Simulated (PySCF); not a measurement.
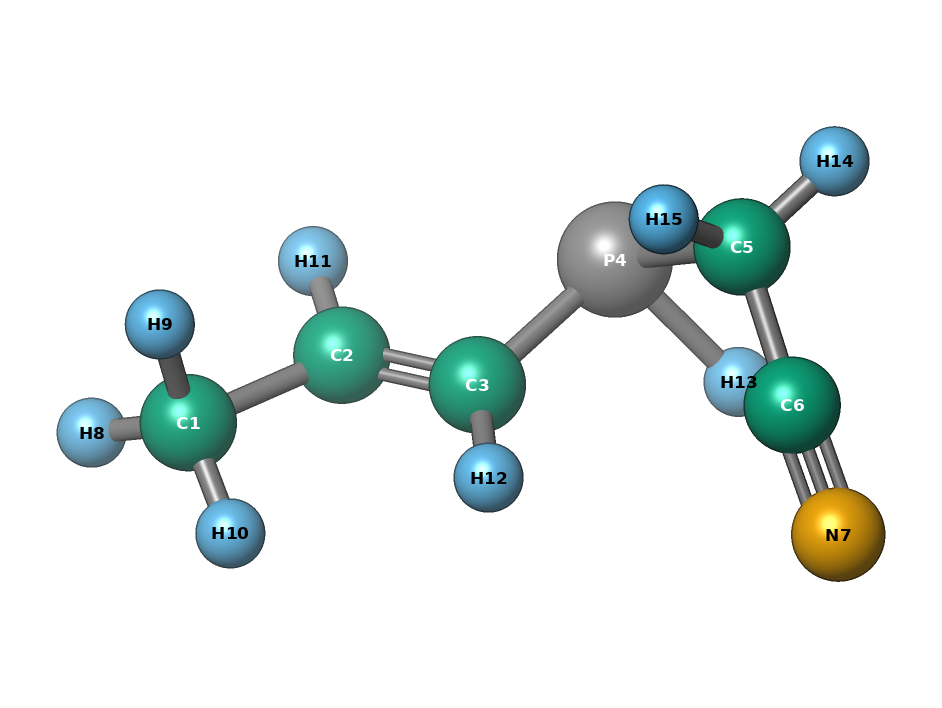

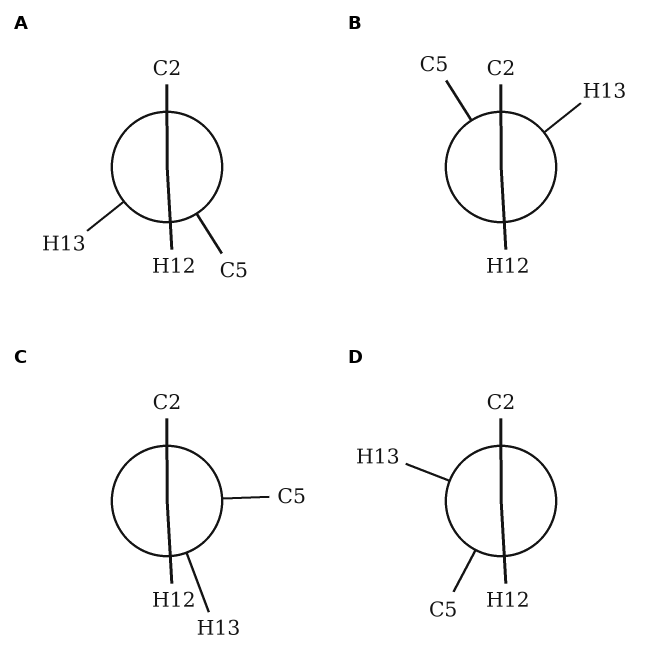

Atoms fade into the background with distance from the viewer. Bonds that would overlap in a projection are set slightly apart. Geometry: a distorted geometry made from a computed GFN2-xTB structure, not a minimum.

> Which Newman projection shows the view along C3–P4, with C3 in front?

A. The torsion angle C2–C3–P4–C5 is 148°, anticlinal.

The PBE0/pcSseg-1 NMR shielding run behind this (15 atoms in its input) took 21 s of wall time on one thread of Arm Neoverse V1, with a peak memory of 0.74 GiB. The host was shared, so the time is rough.
